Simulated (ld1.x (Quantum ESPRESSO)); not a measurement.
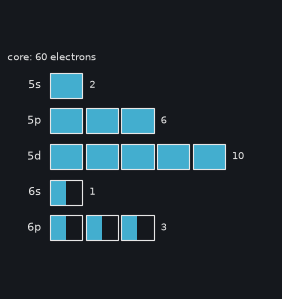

The valence shells of the reference configuration: a box for each of the 2l + 1 orbitals, shaded by the share of the shell that is filled, with the electron count at the right.

Pseudopotential generation: Pb (part 1 of 2)

- system: lead (Pb, Z = 82), core [Kr] 4d10 4f14, reference valence 5s2 5p6 5d10 6s1 6p3, valence charge 22.
- method: TM potential, LDA (PZ), scalar-relativistic, made with ld1.x (Quantum ESPRESSO) 7.5

### Summary

- outcome: generated; the pseudo-atom misses its reference levels by up to 4.77 eV (6s, which has no pseudo-wave of its own); ld1.x warns of wrong node counts
- reference test: the pseudo-atom misses its own reference levels by up to 4.77 eV
- cutoffs needed: 100 Ry and 160 Ry (the cutoffs, on a coarse ladder, from which the occupation-weighted sum of valence levels, in a spherical-Bessel basis at the reference potential, stays within 10 and 1 mRy of its value at 400 Ry); ghost states and empty shells don't enter this sum
- ghost test: no ghost state below the valence levels in the p, d, s, f channels (spherical-Bessel basis up to 400 Ry, 20 bohr box)
- largest excitation error: +5130 meV (all-electron minus pseudo) for 5s2 5p6 5d9 6s2 6p3, out of 7 test configurations
- range over which the phases arctan(r u′/u) at the test radius agree within 0.05 rad (a looser test near the poles than one of phase shifts): s: up to about -2.9 Ry; p: between about -6.4 and -0.7 Ry; d: over the whole range computed
- hardware: 1 CPU thread, shared host
- wall time: 2.6 s

### Notes

An excitation error of 5130 meV in its own tests makes this a poorly transferable potential. ld1.x warns that it found 1 node in place of 0 for 5p, 1 node in place of 0 for 5d and 2 nodes in place of 1 for the s state with pseudo n = 2. It picks states by counting nodes, so it can end on another state than the one meant. In the reference test 5p misses its all-electron level by 0.006 Ry.

### The input
```
 &input
   title='Pb', zed=82., rel=1, dft='PZ', iswitch=3,
   config='[Xe] 4f14 5d10 6s1 6p3',
   nld=3, rlderiv=2.25, eminld=-13.0, emaxld=5.0, deld=0.04
 /
 &inputp
   pseudotype=2, tm=.true., lloc=0,
   nlcc=.false.,
   file_pseudopw='Pb.UPF', file_wfcaegen='ae.wfc', file_wfcncgen='nc.wfc', file_beta='beta', file_chi='chi'
 /
3
5P  2  1   6.00   0.00  1.55  1.55  0.0
5D  3  2  10.00   0.00  2.05  2.05  0.0
5S  1  0   2.00   0.00  1.35  1.35  0.0
 &test
   configts(1)='5s2 5p6 5d10 6s1 6p3'
 /
```

### Input of the test run
```
 &input
   title='Pb', zed=82., rel=1, dft='PZ', iswitch=2,
   config='[Xe] 4f14 5d10 6s1 6p3'
 /
 &test
   file_pseudo='Pb.UPF', nconf=10,
   configts(1)='5s2 5p6 5d10 6s1 6p3',
   configts(2)='5s2 5p6 5d10 6s2 6p2',
   configts(3)='5s2 5p6 5d10 6s2 6p1',
   configts(4)='5s2 5p6 5d10 6s2 6p0',
   configts(5)='5s2 5p6 5d9 6s2 6p3',
   configts(6)='5s2 5p6 5d10 6s1 6p0',
   configts(7)='5s2 5p6 5d9 6s2 6p2',
   configts(8)='5s2 5p6 5d10 6s2 6p1.5',
   configts(9)='5s2 5p6 5d10 6s1 6p3', lsdts(9)=1,
   configts(10)='5s2 5p6 5d10 6s2 6p2', lsdts(10)=1
 /
```

Command:
```bash
ld1.x < Pb.in > Pb.out
```

### Log
```
     Program LD1 v.7.5
     --------------------------- All-electron run ----------------------------

     Pb
     scalar relativistic calculation

     atomic number is 82.00
     dft =PZ   lsd =0 sic =0 latt =0  beta=0.20 tr2=1.0E-14
     Exchange-correlation= PZ
                           (   1   1   0   0   0   0   0)
     mesh =1281 r(mesh) =  98.81810 a.u. xmin = -7.00 dx = 0.01250
     1 Ry =  13.60569312 eV, c = 137.03599908

     n l     nl                  e(Ry)          e(Ha)          e(eV)
     1 0     1S 1( 2.00)     -6473.1107     -3236.5553    -88071.1572
     2 0     2S 1( 2.00)     -1157.9893      -578.9947    -15755.2474
     2 1     2P 1( 6.00)      -993.5331      -496.7666    -13517.7071
     3 0     3S 1( 2.00)      -278.0530      -139.0265     -3783.1042
     3 1     3P 1( 6.00)      -230.9138      -115.4569     -3141.7418
     4 0     4S 1( 2.00)       -62.9996       -31.4998      -857.1535
     4 1     4P 1( 6.00)       -47.5500       -23.7750      -646.9508
     3 2     3D 1(10.00)      -182.7970       -91.3985     -2487.0799
     5 0     5S 1( 2.00)       -10.7479        -5.3739      -146.2325
     5 1     5P 1( 6.00)        -6.4500        -3.2250       -87.7561
     4 2     4D 1(10.00)       -29.6766       -14.8383      -403.7700
     4 3     4F 1(14.00)        -9.9282        -4.9641      -135.0803
     5 2     5D 1(10.00)        -1.6885        -0.8442       -22.9725
     6 0     6S 1( 1.00)        -0.9878        -0.4939       -13.4393
     6 1     6P 1( 3.00)        -0.3244        -0.1622        -4.4143

     final scf error:  8.6E-15 reached in  25 iterations

     Etot =  -41740.751867 Ry,  -20870.375933 Ha, -567911.860619 eV

     Ekin =   47182.726369 Ry,   23591.363185 Ha,  641953.695686 eV
     Encl = -104240.760389 Ry,  -52120.380195 Ha,-1418267.796760 eV
     Eh   =   16067.570521 Ry,    8033.785260 Ha,  218610.433734 eV
     Exc  =    -750.288367 Ry,    -375.144184 Ha,  -10208.193279 eV

     normalization and overlap integrals

     s(1S/1S) =  1.000000  <r> =   0.0161  <r2> =    0.0004  r(max) =   0.0099
     s(2S/2S) =  1.000000  <r> =   0.0676  <r2> =    0.0054  r(max) =   0.0575
     s(2P/2P) =  1.000000  <r> =   0.0615  <r2> =    0.0046  r(max) =   0.0476
     s(3S/3S) =  1.000000  <r> =   0.1746  <r2> =    0.0349  r(max) =   0.1622
     s(3P/3P) =  1.000000  <r> =   0.1766  <r2> =    0.0362  r(max) =   0.1622
     s(4S/4S) =  1.000000  <r> =   0.3845  <r2> =    0.1668  r(max) =   0.3609
     s(4P/4P) =  1.000000  <r> =   0.4103  <r2> =    0.1912  r(max) =   0.3842
     s(3D/3D) =  1.000000  <r> =   0.1600  <r2> =    0.0299  r(max) =   0.1311
     s(5S/5S) =  1.000000  <r> =   0.8524  <r2> =    0.8142  r(max) =   0.7833
     s(5P/5P) =  1.000000  <r> =   0.9759  <r2> =    1.0747  r(max) =   0.8766
     s(4D/4D) =  1.000000  <r> =   0.4312  <r2> =    0.2146  r(max) =   0.3890
     s(4F/4F) =  1.000000  <r> =   0.4539  <r2> =    0.2467  r(max) =   0.3476
     s(5D/5D) =  1.000000  <r> =   1.2995  <r2> =    1.9663  r(max) =   1.0707
     s(6S/6S) =  1.000000  <r> =   2.2677  <r2> =    5.8318  r(max) =   1.9509
     s(6P/6P) =  1.000000  <r> =   3.2044  <r2> =   11.9034  r(max) =   2.5684

     ------------------------ End of All-electron run ------------------------

     --------------------- Generating NC pseudopotential ---------------------

      Generating local pot.: lloc=0, matching radius rcloc =   1.3500

      Wfc   5P  rcut= 1.558  Using Troullier-Martins method

      Wfc   5D  rcut= 2.051  Using Troullier-Martins method

     ------------------- End of pseudopotential generation -------------------

     --------------------------- All-electron run ----------------------------

     Pb
     scalar relativistic calculation

     atomic number is 82.00
     dft =PZ   lsd =0 sic =0 latt =0  beta=0.20 tr2=1.0E-14
     Exchange-correlation= PZ
                           (   1   1   0   0   0   0   0)
     mesh =1281 r(mesh) =  98.81810 a.u. xmin = -7.00 dx = 0.01250
     1 Ry =  13.60569312 eV, c = 137.03599908

     n l     nl                  e(Ry)          e(Ha)          e(eV)
     1 0     1S 1( 2.00)     -6473.1107     -3236.5553    -88071.1572
     2 0     2S 1( 2.00)     -1157.9893      -578.9947    -15755.2474
     2 1     2P 1( 6.00)      -993.5331      -496.7666    -13517.7071
     3 0     3S 1( 2.00)      -278.0530      -139.0265     -3783.1042
     3 1     3P 1( 6.00)      -230.9138      -115.4569     -3141.7418
     4 0     4S 1( 2.00)       -62.9996       -31.4998      -857.1535
     4 1     4P 1( 6.00)       -47.5500       -23.7750      -646.9508
     3 2     3D 1(10.00)      -182.7970       -91.3985     -2487.0799
     5 0     5S 1( 2.00)       -10.7479        -5.3739      -146.2325
     5 1     5P 1( 6.00)        -6.4500        -3.2250       -87.7561
     4 2     4D 1(10.00)       -29.6766       -14.8383      -403.7700
     4 3     4F 1(14.00)        -9.9282        -4.9641      -135.0803
     5 2     5D 1(10.00)        -1.6885        -0.8442       -22.9725
     6 0     6S 1( 1.00)        -0.9878        -0.4939       -13.4393
     6 1     6P 1( 3.00)        -0.3244        -0.1622        -4.4143

     final scf error:  8.6E-15 reached in  25 iterations

     Etot =  -41740.751867 Ry,  -20870.375933 Ha, -567911.860619 eV

     Ekin =   47182.726369 Ry,   23591.363185 Ha,  641953.695686 eV
     Encl = -104240.760389 Ry,  -52120.380195 Ha,-1418267.796760 eV
     Eh   =   16067.570521 Ry,    8033.785260 Ha,  218610.433734 eV
     Exc  =    -750.288367 Ry,    -375.144184 Ha,  -10208.193279 eV

     normalization and overlap integrals

     s(1S/1S) =  1.000000  <r> =   0.0161  <r2> =    0.0004  r(max) =   0.0099
     s(2S/2S) =  1.000000  <r> =   0.0676  <r2> =    0.0054  r(max) =   0.0575
     s(2P/2P) =  1.000000  <r> =   0.0615  <r2> =    0.0046  r(max) =   0.0476
     s(3S/3S) =  1.000000  <r> =   0.1746  <r2> =    0.0349  r(max) =   0.1622
     s(3P/3P) =  1.000000  <r> =   0.1766  <r2> =    0.0362  r(max) =   0.1622
     s(4S/4S) =  1.000000  <r> =   0.3845  <r2> =    0.1668  r(max) =   0.3609
     s(4P/4P) =  1.000000  <r> =   0.4103  <r2> =    0.1912  r(max) =   0.3842
     s(3D/3D) =  1.000000  <r> =   0.1600  <r2> =    0.0299  r(max) =   0.1311
     s(5S/5S) =  1.000000  <r> =   0.8524  <r2> =    0.8142  r(max) =   0.7833
     s(5P/5P) =  1.000000  <r> =   0.9759  <r2> =    1.0747  r(max) =   0.8766
     s(4D/4D) =  1.000000  <r> =   0.4312  <r2> =    0.2146  r(max) =   0.3890
     s(4F/4F) =  1.000000  <r> =   0.4539  <r2> =    0.2467  r(max) =   0.3476
     s(5D/5D) =  1.000000  <r> =   1.2995  <r2> =    1.9663  r(max) =   1.0707
     s(6S/6S) =  1.000000  <r> =   2.2677  <r2> =    5.8318  r(max) =   1.9509
     s(6P/6P) =  1.000000  <r> =   3.2044  <r2> =   11.9034  r(max) =   2.5684

     ------------------------ End of All-electron run ------------------------

     Computing logarithmic derivative in   2.25252

       Warning: n=2, l=1 expected 0 nodes, found 1
       Setting wfc to zero for this iteration
       (This warning will only be printed once per wavefunction)

       Warning: n=3, l=2 expected 0 nodes, found 1
       Setting wfc to zero for this iteration
       (This warning will only be printed once per wavefunction)

       Warning: n=2, l=0 expected 1 nodes, found 2
       Setting wfc to zero for this iteration
       (This warning will only be printed once per wavefunction)

     Computing logarithmic derivative in   2.25252
     Computing the partial wave expansion
       no projector for channel:   0
     R is outside the sphere for l=    1 j= 0.00
     R is outside the sphere for l=    2 j= 0.00

     ---------------------- Testing the pseudopotential ----------------------

     Pb
     scalar relativistic calculation

     atomic number is 82.00   valence charge is 22.00
     dft =PZ   lsd =0 sic =0 latt =0  beta=0.20 tr2=1.0E-14
     mesh =1281 r(mesh) =  98.81810 xmin = -7.00 dx = 0.01250

     n l     nl             e AE (Ry)        e PS (Ry)    De AE-PS (Ry)
     1 0     5S   1( 2.00)      -10.74789      -10.75499        0.00710  !
     2 1     5P   1( 6.00)       -6.44995       -6.45621        0.00626  !
     3 2     5D   1(10.00)       -1.68845       -1.69299        0.00454
     2 0     6S   1( 1.00)       -0.98777       -1.33868        0.35091  !
     3 1     6P   1( 3.00)       -0.32444       -0.34459        0.02014  !

     eps = 2.1E-15  iter = 24

     Etot =  -41740.751867 Ry,  -20870.375933 Ha, -567911.860619 eV
     Etotps =  -392.049887 Ry,    -196.024944 Ha,   -5334.110452 eV

     Ekin =     118.238340 Ry,      59.119170 Ha,    1608.714575 eV
     Encl =    -810.356884 Ry,    -405.178442 Ha,  -11025.467077 eV
     Ehrt =     322.302488 Ry,     161.151244 Ha,    4385.148738 eV
     Ecxc =     -31.226423 Ry,     -15.613212 Ha,    -424.857132 eV
     Epseu=       8.992592 Ry,       4.496296 Ha,     122.350446 eV

     ---------------------- End of pseudopotential test ----------------------
```

### Output of the test run (extracts)
```
     ---------------------- Testing the pseudopotential ----------------------

     Pb
     scalar relativistic calculation

     atomic number is 82.00   valence charge is 22.00
     dft =PZ   lsd =0 sic =0 latt =0  beta=0.20 tr2=1.0E-14
     mesh =1281 r(mesh) =  98.81810 xmin = -7.00 dx = 0.01250

     n l     nl             e AE (Ry)        e PS (Ry)    De AE-PS (Ry)
     1 0     5S   1( 2.00)      -10.74789      -10.75499        0.00710  !
     2 1     5P   1( 6.00)       -6.44995       -6.45621        0.00626  !
     3 2     5D   1(10.00)       -1.68845       -1.69299        0.00454
     2 0     6S   1( 1.00)       -0.98777       -1.33868        0.35091  !
     3 1     6P   1( 3.00)       -0.32444       -0.34459        0.02014  !

     eps = 2.1E-15  iter = 24

     Etot =  -41740.751868 Ry,  -20870.375934 Ha, -567911.860637 eV
     Etotps =  -392.049887 Ry,    -196.024944 Ha,   -5334.110452 eV

     Ekin =     118.238340 Ry,      59.119170 Ha,    1608.714575 eV
     Encl =    -810.356884 Ry,    -405.178442 Ha,  -11025.467077 eV
     Ehrt =     322.302488 Ry,     161.151244 Ha,    4385.148738 eV
     Ecxc =     -31.226423 Ry,     -15.613212 Ha,    -424.857132 eV
     Epseu=       8.992592 Ry,       4.496296 Ha,     122.350446 eV

     ---------------------- End of pseudopotential test ----------------------

     ---------------------- Testing the pseudopotential ----------------------

     Pb
     scalar relativistic calculation

     atomic number is 82.00   valence charge is 22.00
     dft =PZ   lsd =0 sic =0 latt =0  beta=0.20 tr2=1.0E-14
     mesh =1281 r(mesh) =  98.81810 xmin = -7.00 dx = 0.01250

     n l     nl             e AE (Ry)        e PS (Ry)    De AE-PS (Ry)
     1 0     5S   1( 2.00)      -10.61488      -10.53463       -0.08025  !
     2 1     5P   1( 6.00)       -6.31772       -6.24877       -0.06895  !
     3 2     5D   1(10.00)       -1.56456       -1.51537       -0.04920  !
     2 0     6S   1( 2.00)       -0.90579       -1.20437        0.29858  !
     3 1     6P   1( 2.00)       -0.27270       -0.27934        0.00664  !

     eps = 1.0E-15  iter = 22

     Etot =  -41741.400205 Ry,  -20870.700103 Ha, -567920.681719 eV
     Etotps =  -393.009674 Ry,    -196.504837 Ha,   -5347.169022 eV
     dEtot_ae =      -0.648338 Ry
     dEtot_ps =      -0.959787 Ry,   Delta E=       0.311450 Ry

     Ekin =     117.909324 Ry,      58.954662 Ha,    1604.238080 eV
     Encl =    -814.553688 Ry,    -407.276844 Ha,  -11082.567506 eV
     Ehrt =     326.209198 Ry,     163.104599 Ha,    4438.302237 eV
     Ecxc =     -31.480471 Ry,     -15.740236 Ha,    -428.313629 eV
     Epseu=       8.905963 Ry,       4.452981 Ha,     121.171796 eV

     ---------------------- End of pseudopotential test ----------------------

     ---------------------- Testing the pseudopotential ----------------------

     Pb
     scalar relativistic calculation

     atomic number is 82.00   valence charge is 22.00
     dft =PZ   lsd =0 sic =0 latt =0  beta=0.20 tr2=1.0E-14
     mesh =1281 r(mesh) =  98.81810 xmin = -7.00 dx = 0.01250

     n l     nl             e AE (Ry)        e PS (Ry)    De AE-PS (Ry)
     1 0     5S   1( 2.00)      -11.18628      -11.11781       -0.06847  !
     2 1     5P   1( 6.00)       -6.88919       -6.83242       -0.05678  !
     3 2     5D   1(10.00)       -2.13330       -2.09628       -0.03702  !
     2 0     6S   1( 2.00)       -1.43999       -1.76432        0.32433  !
     3 1     6P   1( 1.00)       -0.74626       -0.75984        0.01359  !

     eps = 7.3E-15  iter = 22

     Etot =  -41740.898017 Ry,  -20870.449008 Ha, -567913.849094 eV
     Etotps =  -392.497383 Ry,    -196.248692 Ha,   -5340.198950 eV
     dEtot_ae =      -0.146149 Ry
     dEtot_ps =      -0.447496 Ry,   Delta E=       0.301347 Ry

     Ekin =     117.579922 Ry,      58.789961 Ha,    1599.756336 eV
     Encl =    -801.713677 Ry,    -400.856838 Ha,  -10907.870259 eV
     Ehrt =     313.773784 Ry,     156.886892 Ha,    4269.109818 eV
     Ecxc =     -31.067899 Ry,     -15.533949 Ha,    -422.700296 eV
     Epseu=       8.930486 Ry,       4.465243 Ha,     121.505450 eV

     ---------------------- End of pseudopotential test ----------------------

     ---------------------- Testing the pseudopotential ----------------------

     Pb
     scalar relativistic calculation

     atomic number is 82.00   valence charge is 22.00
     dft =PZ   lsd =0 sic =0 latt =0  beta=0.20 tr2=1.0E-14
     mesh =1281 r(mesh) =  98.81810 xmin = -7.00 dx = 0.01250

     n l     nl             e AE (Ry)        e PS (Ry)    De AE-PS (Ry)
     1 0     5S   1( 2.00)      -11.85755      -11.80419       -0.05336  !
     2 1     5P   1( 6.00)       -7.56011       -7.51879       -0.04132  !
     3 2     5D   1(10.00)       -2.79799       -2.77600       -0.02199  !
     2 0     6S   1( 2.00)       -2.04893       -2.40862        0.35969  !
     3 1     6P   1( 0.00)       -1.28584       -1.30603        0.02019  !

     eps = 6.5E-15  iter = 12

     Etot =  -41739.886521 Ry,  -20869.943261 Ha, -567900.086994 eV
     Etotps =  -391.468043 Ry,    -195.734022 Ha,   -5326.194067 eV
     dEtot_ae =       0.865347 Ry
     dEtot_ps =       0.581844 Ry,   Delta E=       0.283503 Ry

     Ekin =     116.980733 Ry,      58.490366 Ha,    1591.603949 eV
     Encl =    -786.619035 Ry,    -393.309517 Ha,  -10702.497193 eV
     Ehrt =     299.781753 Ry,     149.890877 Ha,    4078.738539 eV
     Ecxc =     -30.586614 Ry,     -15.293307 Ha,    -416.152087 eV
     Epseu=       8.975120 Ry,       4.487560 Ha,     122.112725 eV

     ---------------------- End of pseudopotential test ----------------------

     ---------------------- Testing the pseudopotential ----------------------

     Pb
     scalar relativistic calculation

     atomic number is 82.00   valence charge is 22.00
     dft =PZ   lsd =0 sic =0 latt =0  beta=0.20 tr2=1.0E-14
     mesh =1281 r(mesh) =  98.81810 xmin = -7.00 dx = 0.01250

     n l     nl             e AE (Ry)        e PS (Ry)    De AE-PS (Ry)
     1 0     5S   1( 2.00)      -11.02167      -10.90984       -0.11183  !
     2 1     5P   1( 6.00)       -6.70312       -6.60943       -0.09369  !
     3 2     5D   1( 9.00)       -1.88407       -1.81776       -0.06631  !
     2 0     6S   1( 2.00)       -1.05265       -1.39528        0.34263  !
     3 1     6P   1( 3.00)       -0.34809       -0.35853        0.01044  !

     eps = 4.6E-15  iter = 29

     Etot =  -41739.986530 Ry,  -20869.993265 Ha, -567901.447691 eV
     Etotps =  -391.661618 Ry,    -195.830809 Ha,   -5328.827782 eV
     dEtot_ae =       0.765337 Ry
     dEtot_ps =       0.388269 Ry,   Delta E=       0.377068 Ry

     Ekin =     116.072142 Ry,      58.036071 Ha,    1579.241941 eV
     Encl =    -805.006887 Ry,    -402.503444 Ha,  -10952.676670 eV
     Ehrt =     319.650905 Ry,     159.825452 Ha,    4349.072116 eV
     Ecxc =     -30.886099 Ry,     -15.443049 Ha,    -420.226784 eV
     Epseu=       8.508322 Ry,       4.254161 Ha,     115.761616 eV

     ---------------------- End of pseudopotential test ----------------------

     ---------------------- Testing the pseudopotential ----------------------

     Pb
     scalar relativistic calculation

     atomic number is 82.00   valence charge is 22.00
     dft =PZ   lsd =0 sic =0 latt =0  beta=0.20 tr2=1.0E-14
     mesh =1281 r(mesh) =  98.81810 xmin = -7.00 dx = 0.01250

     n l     nl             e AE (Ry)        e PS (Ry)    De AE-PS (Ry)
     1 0     5S   1( 2.00)      -12.73366      -12.80574        0.07208  !
     2 1     5P   1( 6.00)       -8.43376       -8.50333        0.06958  !
     3 2     5D   1(10.00)       -3.65181       -3.71501        0.06319  !
     2 0     6S   1( 1.00)       -2.79170       -3.26155        0.46985  !
     3 1     6P   1( 0.00)       -1.94238       -2.00778        0.06541  !

     eps = 8.8E-15  iter = 20

     Etot =  -41737.470051 Ry,  -20868.735026 Ha, -567867.209247 eV
     Etotps =  -388.637459 Ry,    -194.318729 Ha,   -5287.682002 eV
     dEtot_ae =       3.281817 Ry
     dEtot_ps =       3.412428 Ry,   Delta E=      -0.130611 Ry

     Ekin =     116.365404 Ry,      58.182702 Ha,    1583.231980 eV
     Encl =    -765.332559 Ry,    -382.666279 Ha,  -10412.879931 eV
     Ehrt =     280.944049 Ry,     140.472024 Ha,    3822.438510 eV
     Ecxc =     -29.734902 Ry,     -14.867451 Ha,    -404.563951 eV
     Epseu=       9.120549 Ry,       4.560274 Ha,     124.091389 eV

     ---------------------- End of pseudopotential test ----------------------
```

(Continued in part 2.)
